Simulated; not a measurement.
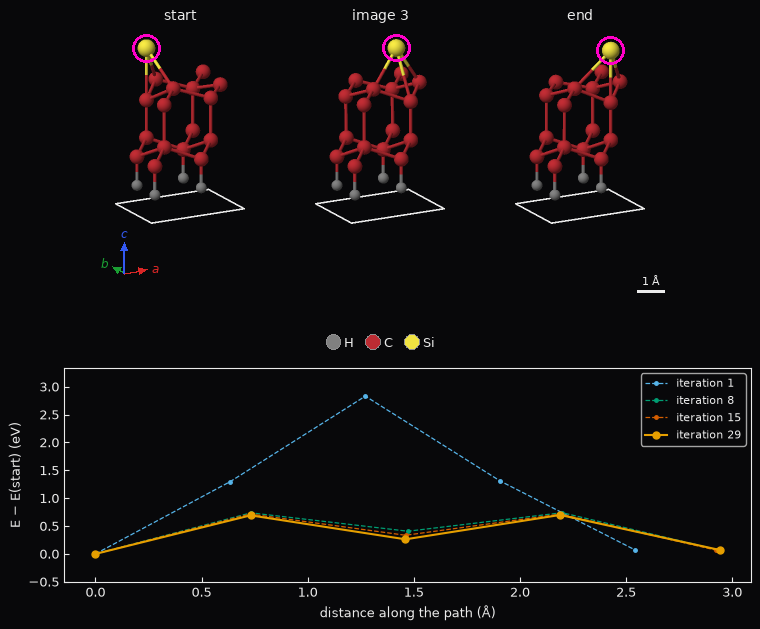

NEB run on Si on C(111), underside capped with H (21 atoms in the cell). Images are numbered from 0 (start) to 4 (end). The plot follows the band through its iterations. The picture is a ball-and-stick view of the simulation cell, with the vacuum cut short (origin moved), seen slightly off an axis. The moving atom is ringed, with any periodic copies. Bonds to atoms that aren't drawn are left out.

Method: DFT LDA, scalar-relativistic, plane waves, PAW. Settings: plane-wave cutoff 420 eV; k-point mesh 3 × 3 × 1; Gaussian smearing 0.05 eV; spin collinear; 12 atoms held fixed; 3 movable images; climbing image; force threshold 0.05 eV/Å; iteration limit 29; spring constant 100.0 eV/Å²; optimiser FIRE.

Judge this run.

The result isn't final. The band hadn't converged when the run stopped after 29 iterations. The barrier read from it is provisional, though the highest image hardly moved in the last two iterations. The largest force component is 0.01 eV/Å at the start and 0.42 eV/Å at the end; unless such forces sit on atoms held in place, that end is no minimum, and the barrier measured from it can be far off. The spring constant is far from the usual few eV/Å², which spoils the spacing or the steps. The first iteration put the highest image at 2.83 eV. Forward barrier 0.70 eV, backward barrier 0.63 eV, with image 3 at the top; the reaction energy is +0.07 eV. The profile has 2 maxima (images 1, 3) with a dip at image 2 (+0.26 eV), which on an unconverged band is provisional.

Limits of the set-up: the periodic images lie only 5.0 Å apart, so the values are limited by the cell's size.

PAW datasets: the set soft_1.

Run time: a run of the LDA path search behind this (21 atoms in its input) lasted 25 min of wall time on 2 threads of Intel Xeon Platinum 8259CL (Skylake/Cascade Lake), with a peak memory of 1.5 GiB. Launch command: `dft run input.yaml --threads 2 --pin off --max-ram 5120MiB --backend cpu --events-out ev --progress --plain --runs-dir out`. The host was shared with other jobs. The program was a development build.
